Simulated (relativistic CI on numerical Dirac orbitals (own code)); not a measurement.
```
atom Cr  Z=24  charge=3  electrons=21
nucleus A=52  rms_radius_fm=3.6452
hamiltonian dirac-coulomb  breit=on  qed=on  c_scale=1
orbitals kli  potential=per-configuration
slater_scale 0.8
correlation none
mixing on
configurations
  [Ar] 3d3
  [He] 2s2 2p5 3s2 3p6 3d4
end
absorption L2,3 T=300 lorentz=0.4 gauss=0.3
crystal_field Oh 10Dq=13650
```

Command (the task file carries these settings):
```bash
python run_levels.py task.json out
```

Multiplet model: relativistic Dirac–Coulomb–Breit theory, one configuration a step, Slater integrals scaled by 0.8, 300 K, Voigt broadening (Lorentzian 0.4 eV, Gaussian 0.3 eV full widths), computed with a radial Dirac CI code.

The L₂,₃ X-ray absorption spectrum that results:

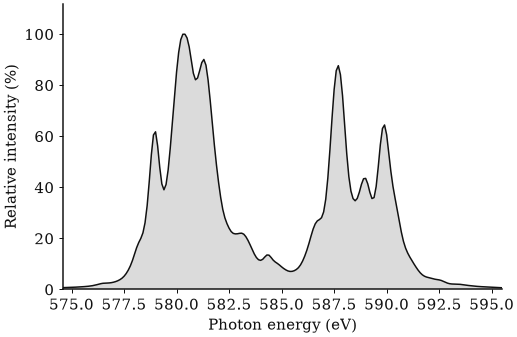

The main maxima lie at 579.0 eV (62), 580.4 eV (100), 581.3 eV (90), 584.3 eV (14), 587.7 eV (88), 589.0 eV (44) and 589.9 eV (64), heights in % of the largest; the centroid is at 584.1 eV. The ground state has S = 1.50.

Caveat: free-ion energies, so absolute edge positions are off by a few eV from solids.
